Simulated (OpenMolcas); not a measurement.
**Single-point calculation of C$_{2}$H$_{3}$Sn (part 2 of 2)**

Continued. System: C$_{2}$H$_{3}$Sn, multiplicity 2, SMILES C#[C][SnH2]. Method: HF/ANO-RCC-MB, UHF, DKH2 (OpenMolcas 26.06). The geometry comes from this level: PBE0-D4/def2-TZVP.

Geometry of the input (Å):
```
C  -0.3931  -1.8300  -0.1721
C  -0.0484  -0.6801  -0.0276
Sn 0.7211  1.2252  0.3000
H  -0.7160  -2.8371  -0.3079
H  0.8139  2.0198  -1.2161
H  -0.3356  2.0380  1.3777
```

**What the program printed, continued**
```
          Orbital           11        12        13        14        15        16        17        18        19        20
          Energy          -19.0239  -19.0236  -19.0228  -19.0228  -11.3331  -11.2835   -6.0064   -4.1795   -4.1765   -4.1764
          Occ. No.          1.0000    1.0000    1.0000    1.0000    1.0000    1.0000    1.0000    1.0000    1.0000    1.0000

          Orbital           21        22        23        24        25        26        27        28        29        30
          Energy           -1.4368   -1.4364   -1.4329   -1.4315   -1.4305   -1.0403   -0.7664   -0.7136   -0.5256   -0.4946
          Occ. No.          1.0000    1.0000    1.0000    1.0000    1.0000    1.0000    1.0000    1.0000    1.0000    1.0000

          Orbital           31        32        33        34        35        36        37        38        39
          Energy           -0.4582   -0.4398   -0.3468    0.1843    0.1937    0.2099    0.3054    0.3488    0.5072
          Occ. No.          1.0000    1.0000    1.0000    0.0000    0.0000    0.0000    0.0000    0.0000    0.0000

--

++    Static properties:
      ------------------

      LoProp Charges per center

                   C1       C2       SN3      H4       H5       H6
      Nuclear      6.0000   6.0000  50.0000   1.0000   1.0000   1.0000
      Electronic  -6.1615  -6.2565 -49.6024  -0.8689  -1.0553  -1.0553

      Total       -0.1615  -0.2565   0.3976   0.1311  -0.0553  -0.0553
--

      All orbitals with orbital energies smaller than  E(LUMO)+0.5 are printed

++    Molecular orbitals:
      -------------------

      Title: UHF orbitals (beta)

      Molecular orbitals for symmetry species 1: a

          Some orbital energies have been scaled by powers of 10, the power is written right after the orbital index

          Orbital            1 (1)     2         3         4         5         6         7         8         9        10
          Energy         -107.7973 -166.2951 -149.1819 -149.1819 -149.1813  -33.6651  -27.9131  -27.9131  -27.9123  -19.0226
          Occ. No.          1.0000    1.0000    1.0000    1.0000    1.0000    1.0000    1.0000    1.0000    1.0000    1.0000

          Orbital           11        12        13        14        15        16        17        18        19        20
          Energy          -19.0224  -19.0224  -19.0222  -19.0222  -11.3187  -11.2971   -5.9996   -4.1740   -4.1736   -4.1683
          Occ. No.          1.0000    1.0000    1.0000    1.0000    1.0000    1.0000    1.0000    1.0000    1.0000    1.0000

          Orbital           21        22        23        24        25        26        27        28        29        30
          Energy           -1.4332   -1.4319   -1.4250   -1.4245   -1.4244   -1.0347   -0.7481   -0.6864   -0.5277   -0.4833
          Occ. No.          1.0000    1.0000    1.0000    1.0000    1.0000    1.0000    1.0000    1.0000    1.0000    1.0000

          Orbital           31        32        33        34        35        36        37        38
          Energy           -0.4447   -0.4308   -0.0293    0.1970    0.2174    0.2281    0.3077    0.3592
          Occ. No.          1.0000    1.0000    0.0000    0.0000    0.0000    0.0000    0.0000    0.0000

--

++    Molecular charges:
      ------------------

      Mulliken charges per centre and basis function type
      ---------------------------------------------------

                            C1                      C2                      SN3                     H4                      H5                      H6
                     alpha        beta       alpha        beta       alpha        beta       alpha        beta       alpha        beta       alpha        beta
      1s           1.0001      0.9999      1.0001      1.0002      1.0000      1.0000      0.3826      0.4277      0.5440      0.5180      0.5440      0.5180
      2s           0.5897      0.5208      0.5822      0.6520      1.0000      1.0000      0.0000      0.0000      0.0000      0.0000      0.0000      0.0000
      2px          0.6268      0.3876      0.3867      0.6026      1.0000      1.0000      0.0000      0.0000      0.0000      0.0000      0.0000      0.0000
      2pz          0.6035      0.4077      0.3971      0.5865      1.0000      1.0000      0.0000      0.0000      0.0000      0.0000      0.0000      0.0000
      2py          0.5819      0.5182      0.5259      0.5923      1.0000      1.0000      0.0000      0.0000      0.0000      0.0000      0.0000      0.0000
      3s           0.0000      0.0000      0.0000      0.0000      1.0000      1.0000      0.0000      0.0000      0.0000      0.0000      0.0000      0.0000
      3px          0.0000      0.0000      0.0000      0.0000      1.0000      1.0000      0.0000      0.0000      0.0000      0.0000      0.0000      0.0000
      3pz          0.0000      0.0000      0.0000      0.0000      1.0000      1.0000      0.0000      0.0000      0.0000      0.0000      0.0000      0.0000
      3py          0.0000      0.0000      0.0000      0.0000      1.0000      1.0000      0.0000      0.0000      0.0000      0.0000      0.0000      0.0000
      4s           0.0000      0.0000      0.0000      0.0000      1.0000      1.0001      0.0000      0.0000      0.0000      0.0000      0.0000      0.0000
      3d2+         0.0000      0.0000      0.0000      0.0000      1.0000      1.0000      0.0000      0.0000      0.0000      0.0000      0.0000      0.0000
      3d1+         0.0000      0.0000      0.0000      0.0000      1.0000      1.0000      0.0000      0.0000      0.0000      0.0000      0.0000      0.0000
      3d0          0.0000      0.0000      0.0000      0.0000      1.0000      1.0000      0.0000      0.0000      0.0000      0.0000      0.0000      0.0000
      3d1-         0.0000      0.0000      0.0000      0.0000      1.0000      1.0000      0.0000      0.0000      0.0000      0.0000      0.0000      0.0000
      3d2-         0.0000      0.0000      0.0000      0.0000      1.0000      1.0000      0.0000      0.0000      0.0000      0.0000      0.0000      0.0000
      4px          0.0000      0.0000      0.0000      0.0000      0.9999      0.9999      0.0000      0.0000      0.0000      0.0000      0.0000      0.0000
      4pz          0.0000      0.0000      0.0000      0.0000      0.9999      0.9998      0.0000      0.0000      0.0000      0.0000      0.0000      0.0000
      4py          0.0000      0.0000      0.0000      0.0000      0.9999      0.9998      0.0000      0.0000      0.0000      0.0000      0.0000      0.0000
      5s           0.0000      0.0000      0.0000      0.0000      0.7327      0.5460      0.0000      0.0000      0.0000      0.0000      0.0000      0.0000
      4d2+         0.0000      0.0000      0.0000      0.0000      0.9991      0.9992      0.0000      0.0000      0.0000      0.0000      0.0000      0.0000
      4d1+         0.0000      0.0000      0.0000      0.0000      0.9991      0.9995      0.0000      0.0000      0.0000      0.0000      0.0000      0.0000
      4d0          0.0000      0.0000      0.0000      0.0000      0.9988      0.9991      0.0000      0.0000      0.0000      0.0000      0.0000      0.0000
      4d1-         0.0000      0.0000      0.0000      0.0000      0.9986      0.9990      0.0000      0.0000      0.0000      0.0000      0.0000      0.0000
      4d2-         0.0000      0.0000      0.0000      0.0000      0.9987      0.9994      0.0000      0.0000      0.0000      0.0000      0.0000      0.0000
      5px          0.0000      0.0000      0.0000      0.0000      0.7023      0.1023      0.0000      0.0000      0.0000      0.0000      0.0000      0.0000
      5pz          0.0000      0.0000      0.0000      0.0000      0.4708      0.3480      0.0000      0.0000      0.0000      0.0000      0.0000      0.0000
      5py          0.0000      0.0000      0.0000      0.0000      0.3356      0.2763      0.0000      0.0000      0.0000      0.0000      0.0000      0.0000
      Total        3.4021      2.8342      2.8920      3.4336     25.2354     24.2684      0.3826      0.4277      0.5440      0.5180      0.5440      0.5180
      Total              6.2363                  6.3255                 49.5038                  0.8103                  1.0620                  1.0620

      Charge           -0.2363                 -0.3255                  0.4962                  0.1897                 -0.0620                 -0.0620

      Total electronic charge=   65.000000

      Total            charge=   -0.000000
--

++    Static properties:
      ------------------

      LoProp Charges per center

                   C1       C2       SN3      H4       H5       H6
      Nuclear      6.0000   6.0000  50.0000   1.0000   1.0000   1.0000
      Electronic  -6.1615  -6.2565 -49.6024  -0.8689  -1.0553  -1.0553

      Total       -0.1615  -0.2565   0.3976   0.1311  -0.0553  -0.0553
--

++    Natural Bond Order analysis
      ---------------------------
      Based on LoProp computed density
      -------------------------------------------------------------------------------------
      Atom A       Atom B       Bond Order
      -------------------------------------------------------------------------------------
      NBO located      0.995 non-bonded electrons on atom C1
      NBO located      0.993 non-bonded electrons on atom C2
      NBO located      0.971 non-bonded electrons on atom C2
      NBO located      1.006 non-bonded electrons on atom SN3
      NBO located      0.995 non-bonded electrons on atom SN3
      NBO located      1.005 non-bonded electrons on atom SN3
      NBO located      0.997 non-bonded electrons on atom SN3
      NBO located      1.001 non-bonded electrons on atom SN3
      NBO located      0.998 non-bonded electrons on atom SN3
      NBO located      0.999 non-bonded electrons on atom SN3
      NBO located      0.999 non-bonded electrons on atom SN3
      NBO located      0.999 non-bonded electrons on atom SN3
      NBO located      1.000 non-bonded electrons on atom SN3
      NBO located      1.000 non-bonded electrons on atom SN3
      NBO located      1.000 non-bonded electrons on atom SN3
      NBO located      1.000 non-bonded electrons on atom SN3
      NBO located      1.000 non-bonded electrons on atom SN3
      NBO located      1.000 non-bonded electrons on atom SN3
      NBO located      1.000 non-bonded electrons on atom SN3
      NBO located      1.000 non-bonded electrons on atom SN3
      NBO located      1.000 non-bonded electrons on atom SN3
      NBO located      1.000 non-bonded electrons on atom SN3
      NBO located      1.000 non-bonded electrons on atom SN3
      NBO located      1.000 non-bonded electrons on atom SN3
      NBO located      1.000 non-bonded electrons on atom SN3
      NBO located      1.000 non-bonded electrons on atom SN3
      The remaining    8.806 electrons are to be considered as diffuse
--

++    Molecular orbitals:
      -------------------

      Title: Natural orbitals

      Molecular orbitals for symmetry species 1: a

          Some orbital energies have been scaled by powers of 10, the power is written right after the orbital index

          Orbital            1 (1)     2         3         4         5         6         7         8         9        10
          Energy         -107.7973 -166.2957 -149.1826 -149.1823 -149.1822  -33.6663  -27.9144  -27.9136  -27.9135  -19.0232
          Occ. No.          2.0000    2.0000    2.0000    2.0000    2.0000    2.0000    2.0000    2.0000    2.0000    2.0000

          Orbital           11        12        13        14        15        16        17        18        19        20
          Energy          -19.0231  -19.0228  -19.0225  -19.0225  -11.3211  -11.2859   -6.0017   -4.1698   -4.1451   -4.1530
          Occ. No.          2.0000    2.0000    2.0000    2.0000    2.0000    2.0000    2.0000    2.0000    2.0000    2.0000

          Orbital           21        22        23        24        25        26        27        28        29        30
          Energy           -1.3429   -1.3778   -1.3143   -0.9815   -0.8943   -1.2136   -1.2163   -0.7681   -0.9003   -0.7069
          Occ. No.          2.0000    2.0000    2.0000    2.0000    2.0000    2.0000    2.0000    1.9998    1.9993    1.9983

          Orbital           31        32        33        34        35        36        37        38        39        40
          Energy           -0.4396   -0.4431   -0.1909    0.2601    0.2525    0.2031    0.5679    1.2289    0.3019    0.2574
          Occ. No.          1.9852    1.9741    1.0000    0.0259    0.0148    0.0017    0.0007    0.0002    0.0000    0.0000

--

++    Molecular properties:
      ---------------------

      Charge (e):
                      =   -0.0000
      Dipole Moment (debye):
      Origin of the operator (angstrom)=    0.5508    0.8032    0.2275
                   X=  9.1698E-01               Y=  5.0210E-01               Z=  4.0299E-01           Total=  1.1204E+00
      Quadrupole Moment (debye*angstrom):
      Origin of the operator (angstrom)=    0.5508    0.8032    0.2275
                  XX= -4.3844E+01              XY=  1.2054E+00              XZ=  7.3757E-01              YY= -4.1286E+01
                  YZ=  5.0347E-01              ZZ= -4.5205E+01
      In traceless form (debye*angstrom)
                  XX= -5.9868E-01              XY=  1.8080E+00              XZ=  1.1063E+00              YY=  3.2389E+00
                  YZ=  7.5520E-01              ZZ= -2.6402E+00
--

--- Stop Module: scf /rc=_RC_ALL_IS_WELL_ ---
--- Module scf spent 1 second ---

.##################.
.# Happy landing! #.
.##################.

    Timing: Wall=4.24 User=3.71 System=0.53
```

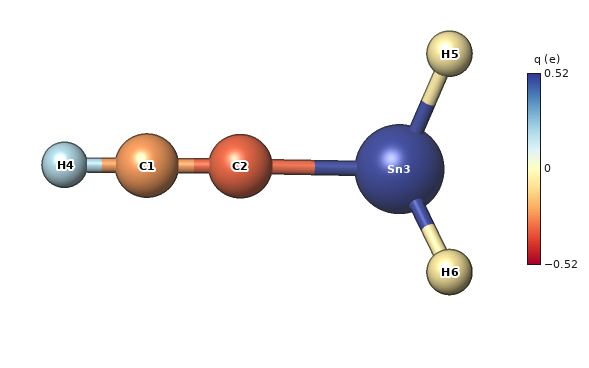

*Mulliken charges, as the colour of each atom (ball-and-stick view, seen at an oblique angle; atoms are numbered from 1 in the order of the input).*

By element: C −0.33 to −0.24, Sn +0.50 and H −0.06 to +0.19 e.

**Results in brief**

```json
{"quantity": "outcome", "value": "converged"}
{"quantity": "total energy", "value": "−6249.726936 hartree"}
{"quantity": "basis functions", "value": "40"}
{"quantity": "⟨S²⟩", "value": "0.836"}
{"quantity": "dipole moment", "value": "1.12 debye"}
{"quantity": "wall time", "value": "4.5 s"}
{"quantity": "peak memory", "value": "0.42 GiB"}
```

⟨S²⟩ is 0.84 against 0.75 for a pure state: the solution is spin-contaminated.

Hardware: one thread of Arm Neoverse V2. The host was shared with other jobs.
